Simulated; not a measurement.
# Al2Pd: from a guess to a relaxed structure, part 4 of 4

The task: take a trial cell of Al2Pd to zero force and stress.

DFT PBE, scalar-relativistic, plane waves, PAW.

## (5) Spin check on a coarse mesh

input.yaml

```yaml
crystal:
  lattice:
    - [8.1652680565, 0.0, 0.0]
    - [-4.0826340282, 7.0713295656, 0.0]
    - [0.0, 0.0, 2.7118311429]
  atoms:
    - { symbol: Al, position: [0.5, 0.0, 0.0] }
    - { symbol: Al, position: [0.0, 0.5, 0.0] }
    - { symbol: Al, position: [0.5, 0.5, 0.0] }
    - { symbol: Al, position: [0.0, 0.0, 0.0] }
    - { symbol: Pd, position: [0.3333333333, 0.6666666667, 0.0], spin: 1.0 }
    - { symbol: Pd, position: [0.6666666667, 0.3333333333, 0.0], spin: 1.0 }
basis:
  ecutwfc: 420
kpoints:
  mp_grid: { grid: [3, 3, 6] }
hamiltonian:
  xc: pbe
scf:
  occupations: { method: gaussian, width: 0.1 }
  lower_state_search: "off"
output:
  forces: true
  stress: true
  eigenvalues: true
  populations: true
magnetization:
  spin_polarized: true
```

The run is started by

```bash
> dft run input.yaml --threads 1 --pin off --max-ram 2560MiB --backend cpu --events-out ev --progress --plain --runs-dir out
```

The log of the run, cut to the lines that bear on the results:

```text
[...]
SCF converged after 15 iterations
Magnetization: 0.0000 μB (24.0000 up, 24.0000 down)
Absolute magnetization: 0.0000 μB (∫|ρ↑−ρ↓|, with the PAW one-centre terms)
Spin contamination: 0.0000 ħ² per cell (⟨S²⟩ above its minimum at these occupations)
[...]
        0.000000       0.000000      -0.107473
  P = ⅓ Tr σ = -0.0596 GPa (-0.596 kbar)
--- Band table (eV; the first three rows and the last of 24) ---
[...]
--- Löwdin populations: 6 sites ---
  site symbol       q [e]    m [muB]
     0     Al      3.3331    -0.0000
     1     Al      3.3331    -0.0000
     2     Al      3.3331    -0.0000
     3     Al      2.9364     0.0000
     4     Pd     17.3646     0.0000
     5     Pd     17.3646     0.0000
  spilling = 0.006984 (of n_electrons = 48.000000)
```

It took 5.5 s on 1 thread of AMD EPYC 9R45 (Zen 5), shared host; peak memory 0.47 GiB.

By site:

```csv
atom,Löwdin electrons
Al1,3.33
Al2,3.33
Al3,3.33
Al4,2.94
Pd5,17.36
Pd6,17.36
```

The Löwdin counts miss 0.33 of the 48 electrons, which the atomic orbitals do not span, so they are no charges.

The same cell is solved with trial moments on Pd. The largest site moment that stays is 0.00 μB and the cell's total 0.00 μB. The workflow keeps spin only above 0.25 μB on a site, so the next run goes without spin.

## (6) Relaxation on the finer mesh

The end of the coarse run is made exact in the group found at a tolerance of 0.06 Å and reduced to its primitive cell.

input.yaml

```yaml
crystal:
  lattice:
    - [8.1652680565, 0.0, 0.0]
    - [-4.0826340282, 7.0713295656, 0.0]
    - [0.0, 0.0, 2.7118311429]
  atoms:
    - { symbol: Al, position: [0.5, 0.0, 0.0] }
    - { symbol: Al, position: [0.0, 0.5, 0.0] }
    - { symbol: Al, position: [0.5, 0.5, 0.0] }
    - { symbol: Al, position: [0.0, 0.0, 0.0] }
    - { symbol: Pd, position: [0.3333333333, 0.6666666667, 0.0] }
    - { symbol: Pd, position: [0.6666666667, 0.3333333333, 0.0] }
basis:
  ecutwfc: 420
kpoints:
  mp_grid: { grid: [6, 6, 14] }
hamiltonian:
  xc: pbe
scf:
  occupations: { method: gaussian, width: 0.1 }
output:
  forces: true
  stress: true
  eigenvalues: true
  write_density: true
  write_potential: true
  elf: true
  volumetric_format: npy
relax:
  adjacent_minimum: "off"
  f_tol: 0.01
  max_steps: 80
  cell: { stress_tol: 0.05 }
```

The run is started by

```bash
> dft run input.yaml --threads 1 --pin off --max-ram 2560MiB --backend cpu --events-out ev --progress --plain --runs-dir out
```

The log of the run, cut to the lines that bear on the results:

```text
Warning: RAYON_NUM_THREADS=1 ignored (pool sized by the plan → 1); use --threads N
[...]
[... 4 set-up lines as earlier in the session ...]
[...]
Crystal: 6 atoms, lattice volume = 156.579 Å³
[...]
  cell:  # Å, volume = 155.2643 Å³
    - [8.191432890919472, -2.896003570510162e-11, 0.0]
    - [-4.095716445434657, 7.0939889769461475, 0.0]
    - [0.0, 0.0, 2.6719064677393716]
  atoms:
    - { symbol: Al, position: [0.5, 0.0, 0.0] }
    - { symbol: Al, position: [0.0, 0.49999999999999994, 0.0] }
    - { symbol: Al, position: [0.5, 0.5, 0.0] }
    - { symbol: Al, position: [1.9189659340259817e-35, 3.782743649923597e-37, 0.0] }
    - { symbol: Pd, position: [0.3333333333333333, 0.6666666666666669, 0.0] }
    - { symbol: Pd, position: [0.6666666666666667, 0.33333333333333326, 0.0] }
```

Wall time 27 s (1 thread of AMD EPYC 9R45 (Zen 5), shared host); peak memory 0.56 GiB.

Relaxation path:

| step | E - E(step 1) (eV/cell) | largest force component (eV/Å) | pressure (GPa) | volume (Å³) |
| --- | --- | --- | --- | --- |
| 1 | 0.0000 | 0.0000 | -0.31 | 156.58 |
| 2 | -0.0076 | 0.0000 | 0.02 | 155.38 |
| 3 | -0.0094 | 0.0000 | 0.02 | 155.26 |
| 4 | -0.0091 | 0.0000 | 0.02 | 155.26 |

Step 1 is the start. Step 4 repeats the geometry before it on a plane-wave basis chosen anew for that cell, so its energy need not be comparable with the rows above.

|  | before | after | change |
| --- | --- | --- | --- |
| a (Å) | 8.165 | 8.191 | +0.3 % |
| b (Å) | 8.165 | 8.191 | +0.3 % |
| c (Å) | 2.712 | 2.672 | -1.5 % |
| volume (Å³/atom) | 26.10 | 25.88 | -0.8 % |
| shortest distance (Å) | 2.357 | 2.365 | +0.3 % |
| space group (0.01 Å) | P6/mmm | P6/mmm | same |

Forces and stress were held to the start's 24 operations: a distortion of lower symmetry was not tested.

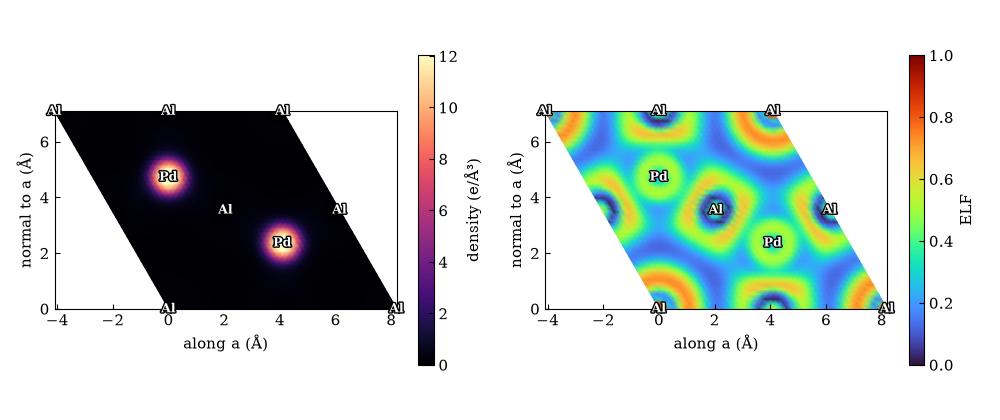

Density (left) and ELF (right) in a lattice plane of the grid's cell (edges 8.19 and 8.19 Å, at 0.000 of the third edge), which holds Al and Pd. Only atoms in the plane are labelled; the density scale stops at 12.03 e/Å³. Both are smooth fields of the valence electrons: close to the nuclei they are not physical.

Outside the cores ELF peaks at 0.94 on the Al–Al line, 1.0 Å from Al; 0.74 beside Al, off the lines to its neighbours, 1.1 Å from Al; 0.67 on the Al–Pd line, 1.0 Å from Al.

## (7) Changed: dr2_threshold 1.0e-09

input.yaml

```yaml
crystal:
  lattice:
    - [8.1914328909, 0.0, 0.0]
    - [-4.0957164454, 7.0939889769, 0.0]
    - [0.0, 0.0, 2.6719064677]
  atoms:
    - { symbol: Al, position: [0.5, 0.0, 0.0] }
    - { symbol: Al, position: [0.0, 0.5, 0.0] }
    - { symbol: Al, position: [0.5, 0.5, 0.0] }
    - { symbol: Al, position: [0.0, 0.0, 0.0] }
    - { symbol: Pd, position: [0.3333333333, 0.6666666667, 0.0] }
    - { symbol: Pd, position: [0.6666666667, 0.3333333333, 0.0] }
basis:
  ecutwfc: 420
kpoints:
  mp_grid: { grid: [6, 6, 14] }
hamiltonian:
  xc: pbe
scf:
  occupations: { method: gaussian, width: 0.1 }
  convergence: { dr2_threshold: 1.0e-09 }
output:
  forces: true
  eigenvalues: true
  stress: true
```

The run is started by

```bash
> dft run input.yaml --threads 1 --pin off --max-ram 2560MiB --backend cpu --events-out ev --progress --plain --runs-dir out
```

The log of the run, cut to the lines that bear on the results:

```text
Warning: output.stress: scf.convergence.dr2_threshold = 1e-9 eV is looser than the 6e-10 eV advised for a printed stress (1e-10 eV for each atom of the cell: 6). What an SCF threshold leaves in a stress goes as its square root, and in the free energy as the threshold itself, and one [...]
Warning: RAYON_NUM_THREADS=1 ignored (pool sized by the plan → 1); use --threads N
[...]
[... 3 set-up lines as earlier in the session ...]
[...]
Fermi energy:    5.889319 eV
[...]
--- Forces (eV/Å), atoms counted from 1 ---
  atom   1  Al     0.00000000    -0.00000000     0.00000000
  atom   2  Al     0.00000000    -0.00000000     0.00000000
  atom   3  Al     0.00000000    -0.00000000     0.00000000
  atom   4  Al     0.00000000     0.00000000     0.00000000
  atom   5  Pd     0.00000000    -0.00000000     0.00000000
  atom   6  Pd    -0.00000000     0.00000000     0.00000000
[...]
--- Stress (GPa, compression-positive) ---
        0.021498      -0.000000       0.000000
       -0.000000       0.021498       0.000000
        0.000000       0.000000       0.007511
  P = ⅓ Tr σ = 0.0168 GPa (0.168 kbar)
--- Band table (eV; the first three rows and the last of 56) ---
[...]
```

Run time: 6.4 s. Hardware: 1 thread of AMD EPYC 9R45 (Zen 5), shared host; peak memory 0.53 GiB.

```csv
run,ending,energy change,pressure (GPa),gap (eV),force (eV/Å),cycles,time
step 6,converged,0,0.0,0.00,0.00,-,27 s
variant,converged,0.0 meV/atom,0.0,0.00,0.00,9,6.4 s
```

With the changed convergence setting the energy agrees within 0.5 meV/atom.

## (8) Outcome

What follows sums up all 4 parts. Changes of volume or cell count from the first structure of part 1.

```
                              quantity                                                                       value
symmetry at the end (tolerance 0.05 Å)                                                space group P6/mmm (No. 191)
                     conventional cell  a = 8.191 Å, b = 8.191 Å, c = 2.672 Å, α = 90.00°, β = 90.00°, γ = 120.00°
                                volume                                                               25.88 Å³/atom
              energy over the elements                                                               +0.36 eV/atom
                       gap on the mesh                                                                none (metal)
```

The space group P6/mmm (No. 191) is kept, and the volume per atom grows by 51.1 % from the first guess. The formation energy is positive, so the separate elements lie lower. No finished test with a distortion of lower symmetry is shown, so the end may be a saddle point. Other magnetic orders were not searched.
